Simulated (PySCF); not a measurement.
**GeSiH6O: NMR shielding calculation**

The run: NMR shielding calculation of GeSiH6O, SMILES [SiH3][O][GeH3]. Method and program: GIAO PBE0/pcSseg-1 NMR shielding, non-relativistic, IEF-PCM chloroform (PySCF 2.14.0).

The geometry comes from this level: PBE0-D3(BJ)/def2-SVP. It belongs to a series of runs on one base structure; here: solvent chloroform. Figures and captions count atoms from 1; the log counts them from 0 in places.

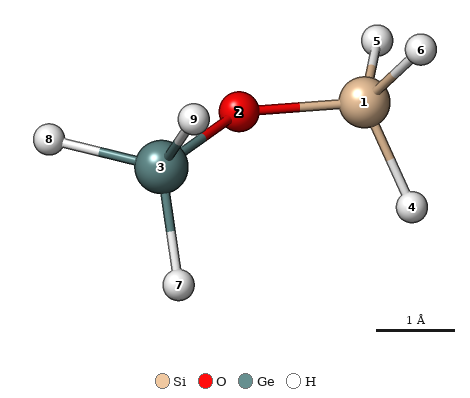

Figure 1. The structure (ball-and-stick view, seen at a tilt; atoms are numbered from 1 in the order of the input). Sticks mark near contacts. Bond lengths as drawn: Ge–H 1.53 to 1.54 Å, Ge–O 1.78 Å, H–Si 1.49 to 1.50 Å and O–Si 1.66 Å.

**Input**
```
{"job": {"kind": "nmr", "xc": "PBE0", "basis": "pcSseg-1", "solvent": "chloroform", "pop": false}, "charge": 0, "multiplicity": 1}
Si     1.623684    -0.090664     0.339803
O      0.191087     0.033492    -0.480863
Ge    -1.502386    -0.425795    -0.192605
H      1.991164    -1.524523     0.566586
H      2.686855     0.565849    -0.472832
H      1.538614     0.582165     1.675112
H     -1.582949    -1.959680    -0.074788
H     -2.286601     0.086763    -1.407471
H     -1.978788     0.243319     1.110863
```

The first line tells a small driver script what to run in PySCF; the rest is the geometry in Å.

Machine: 1 CPU thread, shared host.

Command:
```bash
OMP_NUM_THREADS=1 python <driver script> task.json out
```

**Output**
```
coarse grid: 33840 points
cycle   1  E = -2444.5139836849  dE = -6.599e-01  |g| = 1.137e+00  |ddm| = 2.724e+00
cycle   2  E = -2444.2008978892  dE =  3.131e-01  |g| = 1.677e+00  |ddm| = 1.698e+00
cycle   3  E = -2444.6401946877  dE = -4.393e-01  |g| = 2.935e-01  |ddm| = 1.341e+00
cycle   4  E = -2444.6544213988  dE = -1.423e-02  |g| = 6.775e-02  |ddm| = 2.046e-01
cycle   5  E = -2444.6547961133  dE = -3.747e-04  |g| = 7.636e-03  |ddm| = 3.897e-02
cycle   6  E = -2444.6548039278  dE = -7.814e-06  |g| = 1.765e-03  |ddm| = 8.074e-03
final grid: 68408 points
cycle   7  E = -2444.6548227316  dE = -2.849e-07  |g| = 1.343e-03  |ddm| = 3.098e-03
cycle   8  E = -2444.6548227648  dE = -3.320e-08  |g| = 1.302e-03  |ddm| = 2.278e-03
cycle   9  E = -2444.6548230418  dE = -2.770e-07  |g| = 3.949e-04  |ddm| = 1.102e-03
cycle  10  E = -2444.6548230697  dE = -2.793e-08  |g| = 2.294e-05  |ddm| = 2.736e-04
cycle  11  E = -2444.6548230697  dE = -4.775e-11  |g| = 2.273e-06  |ddm| = 1.268e-05
```

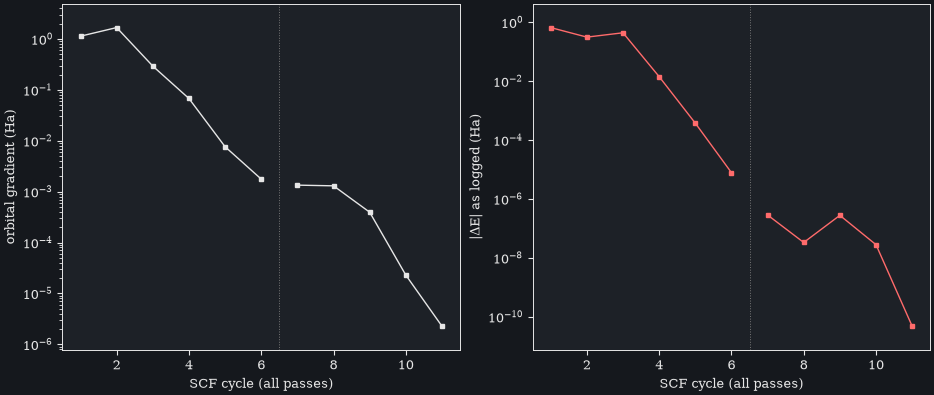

Figure 2. Convergence of the self-consistent field: orbital gradient and size of the energy change against the SCF cycle. The dotted line marks the change from a coarse to the final integration grid. The first 6 cycles use a coarse grid, the final grid takes over at cycle 7, and the field converges after 11 cycles in all.

```
converged SCF energy = -2444.6548230697

GIAO shielding tensors (ppm)
atom      isotropic    diamagn.    paramagn.     s11        s22        s33       span
  0 Si     384.283     878.497    -494.214    334.207    342.917    475.725    141.517
  1 O      351.085     402.499     -51.414    271.562    387.548    394.145    122.583
  2 Ge    1402.380    2755.377   -1352.997   1284.759   1294.665   1627.717    342.959
  3 H       26.298      28.746      -2.447     23.078     24.576     31.241      8.162
  4 H       26.288      28.513      -2.225     23.027     24.399     31.437      8.410
  5 H       26.298      29.005      -2.706     23.093     24.611     31.192      8.099
  6 H       26.078      27.753      -1.675     19.882     22.162     36.189     16.306
  7 H       26.120      27.445      -1.325     19.756     21.925     36.679     16.923
  8 H       26.080      27.978      -1.898     19.906     22.199     36.136     16.230
```

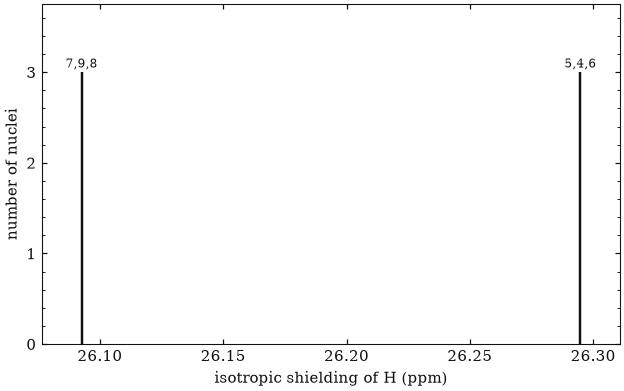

Figure 3. Isotropic shieldings of the hydrogen nuclei in this fixed geometry, labelled by atom number; shielding grows to the right, so chemical shift grows to the left. The least shielded is H7 (26.1 ppm), the most shielded H6 (26.3 ppm).

**Results in brief**

- outcome: converged
- total energy: −2444.654823 hartree
- HOMO: −8.41 eV
- LUMO: 0.00 eV
- dipole moment: 1.39 D
- isotropic shielding, Si: 384.3 ppm
- isotropic shielding, O: 351.1 ppm
- isotropic shielding, Ge: 1402.4 ppm
- isotropic shielding, H: 26.1 to 26.3 ppm
- wall time: 5.9 s
- peak memory: 0.59 GiB

**Notes**

Spin–orbit coupling is left out, which matters for the heavy atoms.

Hardware: one thread of Arm Neoverse V1. The machine was shared with other jobs.
